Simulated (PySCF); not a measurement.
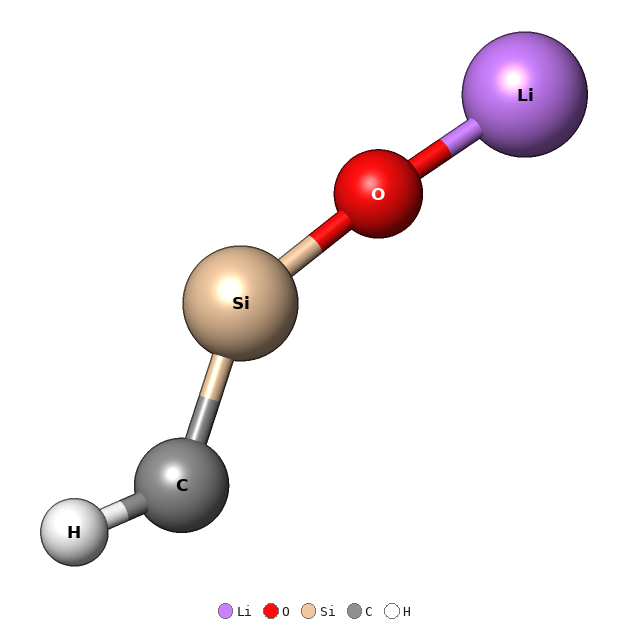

Every bond is drawn as one stick, whatever its order.

The computed structure is the end point of a PBE-D4/def2-SVP optimisation. No frequency run is at hand to confirm it as a minimum.

Count the atoms of each element.

Answer. CHLiOSi, 5 atoms: 1 carbon, 1 hydrogen, 1 lithium, 1 oxygen and 1 silicon.

Which point group does it belong to?

Answer. Cs.

Count the bonded pairs by element.

Answer. 1 Li–O, 1 O–Si, 1 C–Si, 1 C–H. Sticks follow a distance rule.

How many atoms are distinct by symmetry?

Answer. 5: 1 Li, 1 O, 1 Si, 1 C, 1 H.

Cost: the calculation behind this (5 atoms in its input) took 29 s of wall time on 2 threads of AMD EPYC 7B13. The host was shared with other jobs.
